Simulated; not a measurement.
**3-layer 2H-TaSeTe (2H stacking) in a perpendicular field**

Aim: how the 3-layer 2H-TaSeTe (2H stacking) screens a field along its normal, and what the field does to its bands. A positive field points along +c.

Program: an electronic-structure code. Level of theory: plane-wave DFT, r2SCAN-D4, built-in PAW. Results are calculated unless marked as measured.

## (1) Starting point

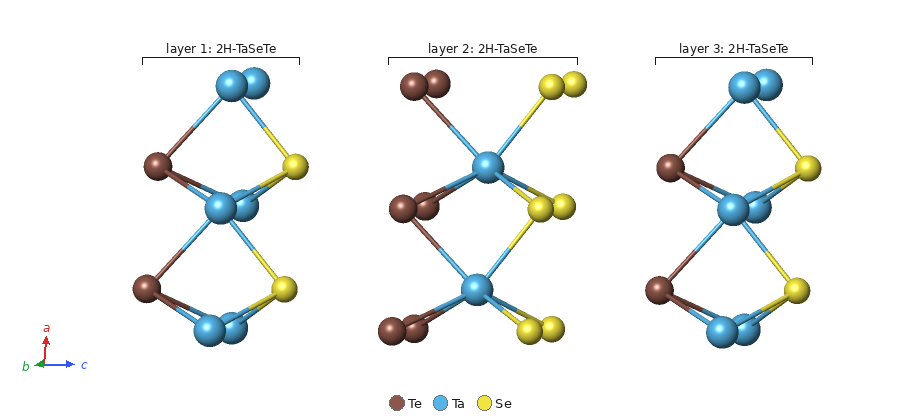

The starting structure, seen from the side, with the c axis across the page (tellurium brown, tantalum blue, selenium yellow). 2×1×1 cells are drawn. Bonds to atoms that aren't drawn are left out. Some periodic images of atoms are drawn too.

The cell holds 9 atoms: 3 Te, 3 Ta and 3 Se. Its edges and angles: a = 3.722 Å, b = 3.722 Å, c = 66.022 Å, α = 90.0°, β = 90.0°, γ = 120.0°. Regions: layer 1: 2H-TaSeTe, 3 atoms (1 Te, 1 Ta and 1 Se); layer 2: 2H-TaSeTe, 3 atoms (1 Te, 1 Ta and 1 Se); layer 3: 2H-TaSeTe, 3 atoms (1 Te, 1 Ta and 1 Se). Vacuum lies along c.

As a file:

```cif
data_structure
_symmetry_space_group_name_H-M 'P 1'
_symmetry_Int_Tables_number 1
_cell_length_a 3.7223
_cell_length_b 3.7223
_cell_length_c 66.0223
_cell_angle_alpha 90.000
_cell_angle_beta 90.000
_cell_angle_gamma 120.000
_cell_volume 792.20
loop_
_atom_site_label
_atom_site_type_symbol
_atom_site_fract_x
_atom_site_fract_y
_atom_site_fract_z
_atom_site_occupancy
Te1 Te 0.33333 0.66667 0.36730 1
Ta2 Ta 0.00000 0.00000 0.39747 1
Se3 Se 0.33333 0.66667 0.42345 1
Te4 Te 0.00000 0.00000 0.47192 1
Ta5 Ta 0.33333 0.66667 0.50209 1
Se6 Se 0.00000 0.00000 0.52808 1
Te7 Te 0.33333 0.66667 0.57655 1
Ta8 Ta 0.00000 0.00000 0.60671 1
Se9 Se 0.33333 0.66667 0.63270 1
```

## (2) Relaxation

The starting cell is a guess, so the in-plane lattice and the atoms are relaxed first, with the slab cut off from its images along the normal.

Input file input.yaml:

```yaml
crystal:
  lattice:
    - [3.72226, 0.0, 0.0]
    - [-1.86113, 3.2235717195, 0.0]
    - [0.0, 0.0, 66.022325551]
  atoms:
    - { symbol: Te, position: [0.3333333333, 0.6666666667, 0.3672999974] }
    - { symbol: Ta, position: [0.0, 0.0, 0.3974656381], spin: 1.0 }
    - { symbol: Se, position: [0.3333333333, 0.6666666667, 0.4234543636] }
    - { symbol: Te, position: [0.0, 0.0, 0.4719228169] }
    - { symbol: Ta, position: [0.3333333333, 0.6666666667, 0.5020884577], spin: 1.0 }
    - { symbol: Se, position: [0.0, 0.0, 0.5280771831] }
    - { symbol: Te, position: [0.3333333333, 0.6666666667, 0.5765456364] }
    - { symbol: Ta, position: [0.0, 0.0, 0.6067112772], spin: 1.0 }
    - { symbol: Se, position: [0.3333333333, 0.6666666667, 0.6327000026] }
  periodic: [true, true, false]
magnetization:
  spin_polarized: true
kpoints:
  mp_grid: { grid: [12, 12, 1] }
hamiltonian:
  xc: r2scan
  dispersion: d4
scf:
  occupations: { method: fermi_dirac, width: 0.05 }
  convergence: { dr2_threshold: 1.0e-09 }
relax:
  f_tol: 0.004
  max_steps: 90
  cell: {}
output:
  write_potential: true
  write_density: true
  volumetric_format: npy
```

Launch:

```
$ dft run input.yaml --threads 4 --pin off --max-ram 12288MiB --backend cpu --events-out ev --progress --plain --runs-dir out
```

Numbers of over 12 decimals in the logs are rounded to 6 here.

Log:

```text
Warning: relax.cell: scf.convergence.dr2_threshold = 1e-9 eV is looser than the 1.18815268657e-10 eV advised for a relaxation that steers and ends on the stress (1e-10 eV for each atom of the cell: 9, times the square of relax.cell.stress_2d_tol = 0.05 N/m over 27.5 Å (the atoms' height at the walk's start and 5 Å past either face), 1.817e-2 GPa, over a crystal's default 0.05). What an SCF threshold leaves in a stress goes as its square root, and in the free energy as the threshold itself, and one threshold admits the most on a small cell: [figures from the program's tests cut] Set scf.convergence.dr2_threshold to 1.18815268657e-10 eV or tighter. [rest of the remark cut]
Engine: dft, aarch64-unknown-linux-gnu
Pseudopotentials: kind: paw
Pseudopotential: Te, paw, valence charge 16, recommended cutoff 500 eV (meta_gga), Te.paw
Pseudopotential: Ta, paw, valence charge 13, recommended cutoff 500 eV (meta_gga), Ta.paw
Pseudopotential: Se, paw, valence charge 16, recommended cutoff 500 eV (meta_gga), Se.paw
Functional definition: r2SCAN
  parameter k0 = 0.174
  parameter k1 = 0.065
  parameter a1 = 4.9479
  exchange = r2scan_x(k0 = k0, k1 = k1, a1 = a1)
  correlation = r2scan_c
Crystal: 9 atoms, lattice volume = 792.200 Å³
Basis set: ecut = 500 eV, 20125 PW (Γ), exchange–correlation on 120×120×1944 points (64 copies of the dense FFT grid, shifted against one another)
Bands: 83, of which v1, the nominal top of the filled ones, is band 68 counted from 1 (67 counted from 0)
Symmetry: 6 space group operations
Space group: P3m1 (ITA 156), of the structure as read, at distance tolerance 9.3e-5 Å
Magnetic group: BNS 156.49 (UNI 1279), of the structure as read, at distance tolerance 9.3e-5 Å
k-points: 19 of 144 (time reversal used)
Non-local potential: Te, projectors of the file, l = 0: 2, l = 1: 2, l = 2: 2, l = 3: 2
Non-local potential: Ta, projectors of the file, l = 0: 3, l = 1: 2, l = 2: 2, l = 3: 1
Non-local potential: Se, projectors of the file, l = 0: 2, l = 1: 2, l = 2: 3, l = 3: 1
PAW form: soft (Blöchl's): semilocal exchange-correlation on the pseudo side does not see the compensation charge
PAW frozen core: Te, regenerated for the run's functional (the file was generated under x = pbe(κ = 0.804, μ = 0.219515), c = pbe(β = 0.066725))
PAW frozen core: Ta, regenerated for the run's functional (the file was generated under x = pbe(κ = 0.804, μ = 0.219515), c = pbe(β = 0.066725))
PAW frozen core: Se, regenerated for the run's functional (the file was generated under x = pbe(κ = 0.804, μ = 0.219515), c = pbe(β = 0.066725))
PAW one-centre angular grid: Te, 590 points (default); XC on 160 Gauss nodes
PAW one-centre angular grid: Ta, 590 points (default); XC on 160 Gauss nodes
PAW one-centre angular grid: Se, 590 points (default); XC on 160 Gauss nodes
Initial density: superposition of atomic densities (neutral atoms: chi_scale 0, normalization atom)
Starting moments: Σ|m| = 3 μB on 3 of 9 sites
Initial wavefunctions: pseudopotential atomic-orbital guess
Functional: x = r2scan, c = r2scan; τ floored in thin density (d = 2e-4 eV/Å³)
SCF iter   1: F=—  HF=-67257.554396 eV  |F-HF|=—  |Δ(HF+E_count)|=         —  Δρ=9.75e-3 (↑9.75e-3 ↓9.01e-3)  dr2=4.52e0  dr2_τ=3.37e-2  dr2_m=5.44e-2  M=2.310 μB ∫|m|=2.778 μB  β_m=1.00  ethr=3.10e-3  ⟨swp⟩=14.8  Hψ=17487  notcnv=0  defer=5
Mixer restart at iter 1: flushing history
preconditioner: auto → LDOS  [metal: Δε(μ)=0.021 eV  Ē_g=7.973 eV  σ=0.050 eV  W_gap=0.11  n_scr=120 (ndim 8)  ℏωp=9.4 eV  f_vac=0.677  D(μ)=4.27/eV (n_scr^D=20)]
spin=Collinear: LDOS preconditioning applied to the charge; magnetization (m = ρ↑ − ρ↓) channel mixes plain (no charge-response kernel on spin).
SCF iter   2: F=—  HF=-67257.429612 eV  |F-HF|=—  |Δ(HF+E_count)|=   1.25e-1  Δρ=6.66e-3 (↑6.08e-3 ↓6.66e-3)  dr2=1.87e0  dr2_τ=1.08e-2  dr2_m=6.87e-3  M=2.630 μB ∫|m|=3.013 μB  β_m=0.31  ethr=3.10e-3  ⟨swp⟩=2.8  Hψ=4910  notcnv=0  defer=232  κ⁻¹=1.0e0(r=1)
SCF iter   3: F=—  HF=-67257.283040 eV  |F-HF|=—  |Δ(HF+E_count)|=   1.47e-1  Δρ=3.58e-3 (↑3.33e-3 ↓3.58e-3)  dr2=2.02e-1  dr2_τ=3.34e-3  dr2_m=2.71e-2  M=2.809 μB ∫|m|=3.192 μB  β_m=0.81  ethr=1.39e-3  ⟨swp⟩=3.8  Hψ=5626  notcnv=0  defer=232  κ⁻¹=8.3e-2(r=2)
SCF iter   4: F=—  HF=-67257.382119 eV  |F-HF|=—  |Δ(HF+E_count)|=         —  Δρ=1.76e-3 (↑1.76e-3 ↓1.65e-3)  dr2=5.39e-2  dr2_τ=4.11e-4  dr2_m=2.66e-3  M=2.829 μB ∫|m|=3.216 μB  β_m=1.00  ethr=1.49e-4  ⟨swp⟩=3.1  Hψ=5862  notcnv=0  defer=240  κ⁻¹=8.3e-2(r=2)
SCF iter   5: F=—  HF=-67257.403873 eV  |F-HF|=—  |Δ(HF+E_count)|=   2.18e-2  Δρ=1.09e-3 (↑1.09e-3 ↓9.72e-4)  dr2=1.96e-2  dr2_τ=1.73e-4  dr2_m=2.63e-4  M=2.824 μB ∫|m|=3.235 μB  β_m=1.00  ethr=3.99e-5  ⟨swp⟩=2.2  Hψ=4331  notcnv=0  defer=240  κ⁻¹=5.0e-3(r=3)
SCF iter   6: F=—  HF=-67257.418133 eV  |F-HF|=—  |Δ(HF+E_count)|=   1.43e-2  Δρ=3.18e-4 (↑3.18e-4 ↓3.10e-4)  dr2=1.30e-3  dr2_τ=2.29e-5  dr2_m=4.88e-5  M=2.806 μB ∫|m|=3.264 μB  β_m=1.00  ethr=1.45e-5  ⟨swp⟩=3.2  Hψ=5820  notcnv=0  defer=240  κ⁻¹=4.2e-4(r=4)
SCF iter   7: F=—  HF=-67257.419375 eV  |F-HF|=—  |Δ(HF+E_count)|=   1.24e-3  Δρ=1.78e-4 (↑1.73e-4 ↓1.78e-4)  dr2=6.23e-4  dr2_τ=4.38e-6  dr2_m=3.27e-6  M=2.802 μB ∫|m|=3.263 μB  β_m=1.00  ethr=9.61e-7  ⟨swp⟩=2.8  Hψ=5088  notcnv=0  defer=240  κ⁻¹=5.5e-5(r=5)
SCF iter   8: F=—  HF=-67257.420091 eV  |F-HF|=—  |Δ(HF+E_count)|=   7.16e-4  Δρ=4.94e-5 (↑4.40e-5 ↓4.94e-5)  dr2=2.95e-5  dr2_τ=7.25e-7  dr2_m=3.12e-6  M=2.803 μB ∫|m|=3.255 μB  β_m=1.00  ethr=4.61e-7  ⟨swp⟩=3.0  Hψ=5237  notcnv=0  defer=240  κ⁻¹=1.6e-5(r=6)
SCF iter   9: F=—  HF=-67257.420157 eV  |F-HF|=—  |Δ(HF+E_count)|=   6.53e-5  Δρ=1.49e-5 (↑1.49e-5 ↓1.47e-5)  dr2=3.64e-6  dr2_τ=5.68e-8  dr2_m=3.74e-7  M=2.803 μB ∫|m|=3.254 μB  β_m=1.00  ethr=2.18e-8  ⟨swp⟩=3.5  Hψ=6742  notcnv=0  defer=240  κ⁻¹=3.1e-6(r=7)
SCF iter  10: F=—  HF=-67257.420159 eV  |F-HF|=—  |Δ(HF+E_count)|=   2.29e-6  Δρ=9.91e-6 (↑9.91e-6 ↓9.91e-6)  dr2=3.54e-6  dr2_τ=2.27e-8  dr2_m=8.52e-8  M=2.803 μB ∫|m|=3.254 μB  β_m=1.00  ethr=2.70e-9  ⟨swp⟩=3.6  Hψ=6985  notcnv=0  defer=240  κ⁻¹=3.0e-7(r=8)
SCF iter  11: F=—  HF=-67257.420160 eV  |F-HF|=—  |Δ(HF+E_count)|=   1.04e-6  Δρ=8.00e-6 (↑8.00e-6 ↓7.40e-6)  dr2=1.79e-6  dr2_τ=1.14e-8  dr2_m=2.12e-8  M=2.804 μB ∫|m|=3.256 μB  β_m=1.00  ethr=2.63e-9  ⟨swp⟩=1.9  Hψ=3905  notcnv=0  defer=240  κ⁻¹=1.3e-7(r=8)
[...]
Mixer restart at iter 8: flushing history
SCF iter   9: F=-67258.747728 eV  HF=-67258.747728 eV  |F-HF|=3.82e-7  |Δ(HF+E_count)|=   5.02e-9  Δρ=3.21e-7 (↑2.45e-7 ↓3.21e-7)  dr2=3.85e-7  dr2_τ=3.16e-11  dr2_m=4.81e-11  M=2.310 μB ∫|m|=2.462 μB  β_m=1.00  ethr=1.00e-12  ⟨swp⟩=2.1  Hψ=3903  notcnv=0  κ⁻¹=1.0e0(r=1)
SCF iter  10: F=-67258.747728 eV  HF=-67258.747728 eV  |F-HF|=4.77e-9  |Δ(HF+E_count)|=   4.32e-9  Δρ=7.59e-8 (↑5.82e-8 ↓7.59e-8)  dr2=3.59e-9  dr2_τ=2.60e-12  dr2_m=1.39e-12  M=2.310 μB ∫|m|=2.462 μB  β_m=1.00  ethr=1.00e-12  ⟨swp⟩=2.0  Hψ=3733  notcnv=0  κ⁻¹=1.8e-3(r=2)
SCF iter  11: F=-67258.747728 eV  HF=-67258.747728 eV  |F-HF|=4.28e-9  |Δ(HF+E_count)|=  2.91e-11  Δρ=8.42e-8 (↑6.64e-8 ↓8.42e-8)  dr2=4.78e-9  dr2_τ=4.09e-12  dr2_m=1.22e-12  M=2.310 μB ∫|m|=2.462 μB  β_m=1.00  ethr=1.00e-12  ⟨swp⟩=2.5  Hψ=3469  notcnv=0  κ⁻¹=1.8e-4(r=3)
SCF iter  12: F=-67258.747728 eV  HF=-67258.747728 eV  |F-HF|=1.99e-9  |Δ(HF+E_count)|=  9.90e-10  Δρ=3.68e-8 (↑3.68e-8 ↓3.07e-8)  dr2=2.65e-10  dr2_τ=1.09e-12  dr2_m=2.09e-13  M=2.310 μB ∫|m|=2.462 μB  ethr=1.00e-12  ⟨swp⟩=11.6  Hψ=20440  notcnv=0
SCF 7 converged in 12 iterations: F = -67258.747728 eV  dr2 = 2.65e-10
relax step   7: F+E_penalty+E_count = -67258.74772792 eV  Δ(F+E_penalty+E_count) = +2.226e-3 eV  max|allowed force component| = 2.068e-3 eV/Å  Δτ_max = 0.0000 Å  P = -0.020 N/m  Ω = 731.861 Å³  fix = [c, alpha, beta]  reactions: c -0.000 N/m  stress off target by 2.00e-2 N/m on what of the cell is left free  SCF on the basis re-selected at this cell (its energy is not comparable with the rows above)  (12 SCF iters)
basis re-selected at this cell: Δ(F+E_penalty+E_count) = +2.226e-3 eV, ΔP = -0.011 N/m vs the last step (what re-selecting the basis moved, of the pressure what is left beyond the Pulay correction that the steps carried, after the strain that the cell walked since its last selection, with what the two solves' SCF thresholds leave and, on support functions, any second-order correction that the steps lacked; it is no measure of the basis error at this ecutwfc). The dense FFT grid was sized anew with the basis: this SCF ran on 27×27×486 points, the steps before it on 30×30×486, so part of this shift can come from that change (see relax.cell in the input reference). [rest of the remark cut]
WARN: The output density's exchange-correlation potential varies sharply where the density is thin. Do not read a vacuum level from v_tot or v_xc, or from such a field of the output density. On a cell that repeats whose density bears no net charge and no dipole along the vacuum's axis use v_es (v_loc + v_h of the components); under efield.dipole_correction with no amplitude use v_es + v_field, which holds any externa [...]
an SCF from ferrimagnetic starting moments (0.00, -1.00, 0.00, 0.00, 1.00, 0.00, 0.00, 1.00, 0.00 Bohr magnetons, atom by atom) was not made, so that it is not known whether that order lies lower: the deck asks for what bars it, or types moments that do (magnetization.spin_polarized, in the input reference, names some of the keys), or the run goes by scf.lower_state_search: light, the default, which as a rule tries one only behind a close that has lost an order of both signs, or on which an open d or half-filled 4f shell of a PAW file has lost a moment that was set nearer to Hund's than to what is left; [rest of the remark cut]
SCF converged after 12 iterations
Stability not checked: this state was not tested for a lower state beside it, because the mixer in use, unlike msr1, does not test its closes by its own steps (another_mixer; see scf.mixing.algorithm and scf.lower_state_search)
an eigenvalue changed by more than its tolerance at an iteration that met the thresholds in force, so the SCF went on 2 times, its first undamped step at iteration 8: the last check found none over its tolerance
Magnetization: 2.3103 μB (68.6551 up, 66.3449 down)
Absolute magnetization: 2.4675 μB (∫|ρ↑−ρ↓|, with the PAW one-centre terms)
Spin contamination: 0.0266 ħ² per cell (⟨S²⟩ above its minimum at these occupations)
Per-site moments (μB) at R_I (Å): [(0.000426547, 1.156198), (0.377417, 1.071703), (0.021612, 1.071703), (-0.000999733, 1.155924), (0.383406, 1.072343), (0.021256, 1.072343), (-0.00192092, 1.156429), (0.403069, 1.072737), (0.028009, 1.072737)]
Free energy (F): -67258.747728 eV
Harris-Foulkes:  -67258.747728 eV  (|F-HF|=1.99e-9)
Internal energy: -67258.718617 eV  (E = F + TS)
E sigma→0 (E₀):  -67258.733173 eV
Entropy (-TS):   -0.029111 eV (-3.235 meV/atom)
Fermi energy:    -5.125567 eV
--- Per-component energies (eV) ---
  E_band       = -4597.539916
  E_kinetic    = 2001.055244
  E_local      = -1471746.005181  (includes V_loc(G=0)·N_el)
  E_nonlocal   = -2673.707337
  E_hartree    = 734994.057721
  E_xc         = -1255.641114
  E_vxc        = -1320.513266  (∫ρ·V_xc dr)
  E_paw        = -45103.700672  (= ΣΔE_a)
  E_vpaw       = -915.934235  (= ΣTr[D̂ρ^β])
  E_aug_tail   = -0.000485  (compensation charges beyond the density's cutoff)
  E_vtau       = 69.455664  (kinetic-family band-sum trace: ∫τ·v_τ [+ j·A + Jᵃ·Aᵃ] dr)
  E_ewald      = 716532.978952
  E_disp       = -1.047160  (pairwise vdW)
  E_core_change = -6.708585  (= ΣΔE_core)
  E_smearing   = -0.029111  (= −TS)
  E_closure    = -0.000000  (closes the sum)
  Σ components = -67258.747728   (vs F -67258.747728, Δ=0.00e0)
--- Forces (eV/Å), atoms counted from 1 ---
  atom   1  Te     0.00000000     0.00000000     0.00059656
  atom   2  Ta     0.00000000     0.00000000    -0.00053462
  atom   3  Se     0.00000000     0.00000000     0.00023234
  atom   4  Te     0.00000000    -0.00000000     0.00062444
  atom   5  Ta     0.00000000    -0.00000000    -0.00092864
  atom   6  Se     0.00000000    -0.00000000     0.00030604
  atom   7  Te     0.00000000     0.00000000     0.00206594
  atom   8  Ta    -0.00000000     0.00000000    -0.00144565
  atom   9  Se     0.00000000     0.00000000    -0.00093433
  max |Σ_I F_I| component: 1.79e-5 eV/Å
--- 2D stress c σ (N/m, compression-positive) ---
       -0.019966      -0.000000      -0.000000
        0.000000      -0.019966       0.000000
       -0.000000       0.000000      -0.000000
  P = ½ c Tr σ = -0.0200 N/m
--- Band table (eV; the first three rows and the last of 38) ---
  k-point 0 ↑: bands = [... 64 lower, -5.9355, -5.9355, -4.9431, -4.6336, -4.4281, -2.2274, -2.2274, -2.2173, ... 11 higher]
  k-point 1 ↑: bands = [... 64 lower, -6.0488, -6.0398, -4.9885, -4.7565, -4.6127, -2.3541, -2.3247, -2.2977, ... 11 higher]
  k-point 2 ↑: bands = [... 64 lower, -6.2600, -6.1636, -5.2188, -5.1441, -5.1120, -2.8540, -2.7241, -2.5933, ... 11 higher]
  k-point 18 ↓: bands = [... 64 lower, -6.9221, -6.8842, -4.3316, -4.2677, -4.2081, -2.8575, -2.8392, -2.7981, ... 11 higher]
  the weakly bound empty levels are not read free of the cell's end (no_gap_told)
--- Relaxed structure (6 steps of the walk, 6 accepted, 1 SCFs on fresh bases) ---
  F+E_penalty+E_count = -67258.74772792 eV   max|allowed force component| = 2.068e-3 eV/Å   (the final SCF, on the basis selected at the relaxed cell)
  cell:  # Å, volume = 731.8607 Å³
    - [3.577696, -5.349924538375434e-18, 0]
    - [-1.788848, 3.098376, 0]
    - [0, 0, 66.022325551]
  atoms:
    - { symbol: Te, position: [0.333333, 0.666667, 0.369630] }
    - { symbol: Ta, position: [5.653911078307729e-19, -2.170189040133849e-17, 0.398327] }
    - { symbol: Se, position: [0.333333, 0.666667, 0.422196] }
    - { symbol: Te, position: [1.0958657127683428e-18, -2.1701890401338485e-17, 0.473592] }
    - { symbol: Ta, position: [0.333333, 0.666667, 0.502274] }
    - { symbol: Se, position: [-1.2443283909600584e-18, -2.1701890401338485e-17, 0.526182] }
    - { symbol: Te, position: [0.333333, 0.666667, 0.577572] }
    - { symbol: Ta, position: [-2.8242913613850795e-19, -2.170189040133852e-17, 0.606281] }
    - { symbol: Se, position: [0.333333, 0.666667, 0.630212] }
```

The job ended after 24 min (4 threads of Arm Neoverse V2, shared host; peak memory 4.8 GiB).

Step by step:

| step | energy less that of the first step (eV) | largest force component (eV/Å) | volume (Å³) |
| --- | --- | --- | --- |
| 1 | 0.0000 | 1.9914 | 792.20 |
| 2 | -1.1270 | 0.7479 | 765.48 |
| 3 | -1.3044 | 0.1576 | 717.91 |
| 4 | -1.3290 | 0.0425 | 733.15 |
| 5 | -1.3297 | 0.0110 | 731.90 |
| 6 | -1.3298 | 0.0020 | 731.86 |
| 7* | -1.3276 | 0.0021 | 731.86 |

Relaxation steps marked * repeat the geometry before them on a plane-wave basis chosen anew for their cell, so energy and pressure can jump there.

The run keeps the 6 symmetry operations that it works with, so distortions that break them were not tested.

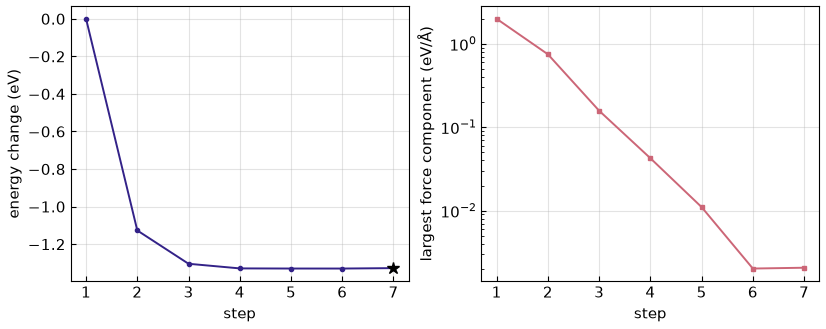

Energy and largest force along the relaxation. Stars mark steps on a basis chosen anew.

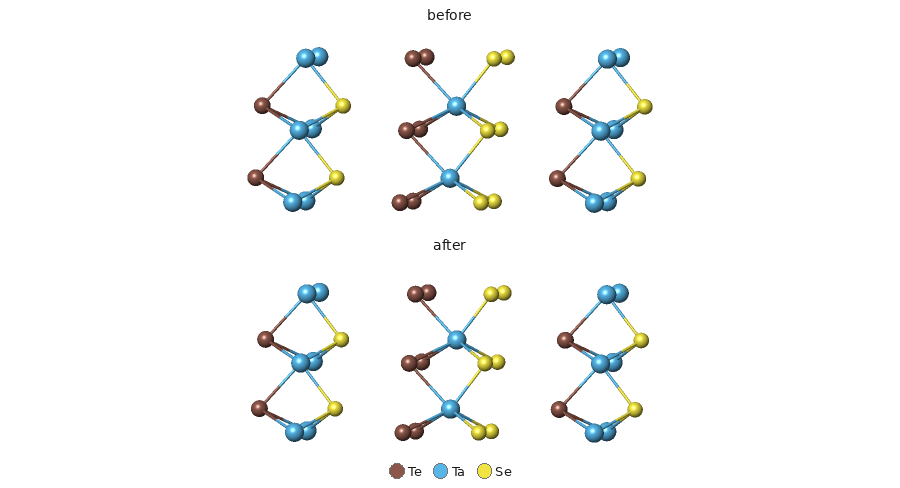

Before and after, at one scale. Bonds to atoms that aren't drawn are left out.

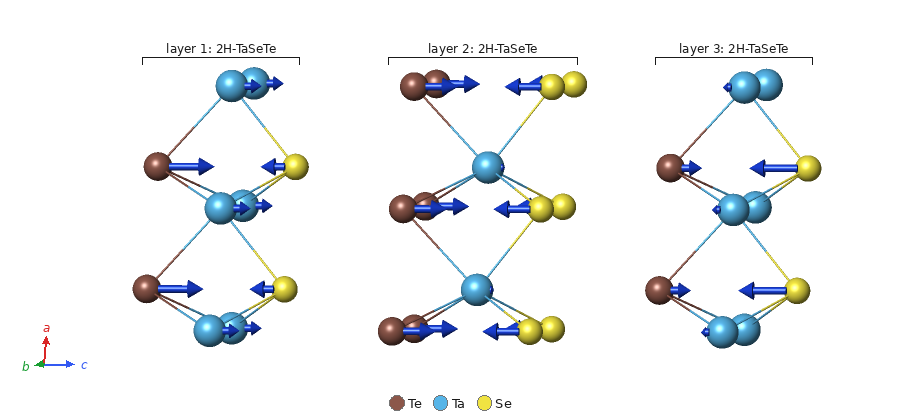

Displacements in the relaxation, exaggerated, measured against the changing cell; the longest in the cell stands for 0.16 Å. Bonds to atoms that aren't drawn are left out. 2×1×1 cells are drawn. Some periodic images of atoms are drawn too.

| cell as run | before | after | change |
| --- | --- | --- | --- |
| a (Å) | 3.722 | 3.578 | -3.9 % |
| b (Å) | 3.722 | 3.578 | -3.9 % |

The atoms that moved most (Å, along periodic axes as changes of fractional coordinates times the final cell, across vacuum about the mean position):

| atom | dx | dy | dz | length |
| --- | --- | --- | --- | --- |
| Se9 | 0.000 | 0.000 | -0.164 | 0.164 |
| Te1 | 0.000 | 0.000 | 0.154 | 0.154 |
| Se6 | 0.000 | 0.000 | -0.125 | 0.125 |
| Te4 | 0.000 | 0.000 | 0.110 | 0.110 |
| Se3 | 0.000 | 0.000 | -0.083 | 0.083 |
| Te7 | 0.000 | 0.000 | 0.068 | 0.068 |
| Ta2 | 0.000 | 0.000 | 0.057 | 0.057 |
| Ta8 | 0.000 | 0.000 | -0.028 | 0.028 |

Numbers from this step:

| Property | Result |
| --- | --- |
| energy at zero smearing | -67258.7332 eV |
| total moment | 2.310 μB |

(Part 1 of 3 ends here.)

[Logs are printed without paths, hosts, clocks, repeated set-up lines and the standing remarks that a program may print on its own settings, such as how far it seeks lower states.]

[Hosts, paths, dates, database ids (printed as entryN), source tags and the programs' standing remarks are cut or masked in the printed files.]

[Maps of the electrostatic potential energy from the program leave out the sawtooth potential of an applied field or a dipole correction, so their vacuum need not be flat; planar profiles and work functions include it.]
